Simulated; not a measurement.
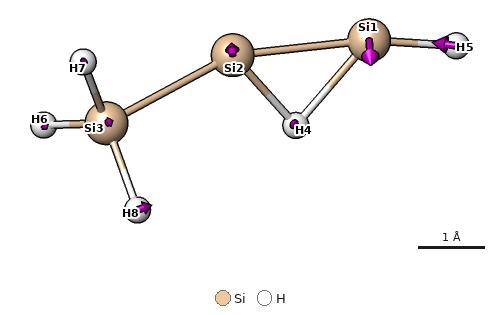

This is a relaxation of Si₃H₅ (charge +1). The starting structure is drawn; purple arrows show the displacements, at their true length. The two geometries are superimposed by the best rigid fit.

Style: ball-and-stick. Shown from a free direction.

Theory: RKS PBE-D4/def2-SVP.

The input:
```yaml
crystal:
  periodic: [false, false, false]
  atoms:
    - {symbol: Si, position_ang: [1.954785, 1.061293, 1.955644]}
    - {symbol: Si, position_ang: [0.431033, -0.074045, 0.895837]}
    - {symbol: Si, position_ang: [-1.043880, -0.665457, -0.900108]}
    - {symbol: H, position_ang: [0.505770, 1.558265, 1.146119]}
    - {symbol: H, position_ang: [2.800376, 2.006662, 2.594122]}
    - {symbol: H, position_ang: [-2.366621, -0.700676, -0.241618]}
    - {symbol: H, position_ang: [-0.529681, -1.988238, -1.313809]}
    - {symbol: H, position_ang: [-0.871005, 0.411239, -1.897022]}
basis:
  gaussian: {orbitals: def2-SVP}
total_charge: 1
hamiltonian: {xc: pbe, dispersion: d4}
relax: {f_tol: 0.03, max_steps: 250}
```

Command:
```bash
dft run in.yaml --threads 2 --pin off --events-out ev --progress --plain --max-ram 4352MiB
```

**Which element moves most?**

Silicon: up to 0.67 Å, against 0.41 Å for hydrogen.

**What did the optimiser do to the structure, and how much energy did it gain?**

The largest move after the best rigid fit is that of Si1, 0.67 Å. By element the largest moves are Si 0.67 Å, H 0.41 Å. Among the contacts that change: Si1–H5 1.420 → 1.512 Å, Si2–H4 1.653 → 1.712 Å, Si3–H6 1.478 → 1.497 Å, Si2–Si3 2.398 → 2.411 Å. Bond angles that change, for instance: Si2–Si1–H5 169.6° → 121.2°, Si1–Si2–Si3 157.6° → 129.0°, H4–Si1–H5 121.1° → 99.4°. After 12 accepted moves (13 points after the start) the energy has fallen by 82.6 kJ/mol. Largest force component: 2.6 eV/Å at the start, 0.017 eV/Å at the end. The line search rejected the trial step at point 6 of the run, counted from 0. The run took 17 s on 2 threads of Arm Neoverse V1, on a shared host.
